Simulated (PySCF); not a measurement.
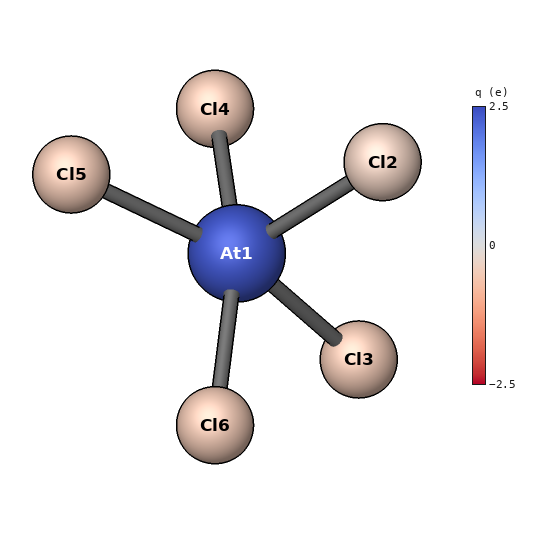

Atoms are coloured by their atomic polar tensor charges. The computed structure is the end point of a B3LYP/def2-SVP with core potentials optimisation. Level of theory: RKS-based B3LYP, At def2-SVP with ECP60, Cl def2-SVP; scalar-relativistic core potentials; density fitting (PySCF 2.14.0).

Give the atomic polar tensor charges atom by atom.

```
atom  value (e)
 At1       2.36
 Cl2      −0.36
 Cl3      −0.50
 Cl4      −0.50
 Cl5      −0.50
 Cl6      −0.50
```

The run warned: a mode under 25 cm-1 is near the numerical noise.

Its softest mode lies under 30 cm⁻¹, so another, bent or twisted shape can't be ruled out.

Time and hardware: the PySCF run behind this (6 atoms in its input) took 44 s on 4 threads (processor not recorded).
